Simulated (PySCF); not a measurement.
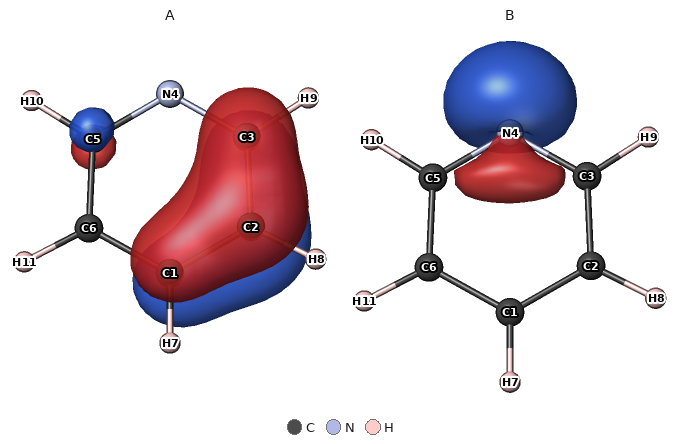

*C5H5N, SMILES `c1ccncc1`. Intrinsic bond orbitals (IBO), occupied; each surface holds about 80 % of the orbital's density. Energies are diagonal elements of the Fock matrix.*

Method: HF/6-31G*; geometry: GFN2-xTB; program: PySCF. No frequency check shows the geometry to be a minimum.

What does each orbital represent in a Lewis picture?

By panel:
- A: delocalised π orbital mainly over C2, C3 and C1 (C2 52 %, C3 22 %, C1 21 %; −11.0 eV)
- B: lone pair on N4 (sp2.4-type) (N4 97 %; −13.8 eV)

Run time: 2 s on 1 thread of Arm Neoverse V1, on a shared host, peak memory 0.17 GiB.
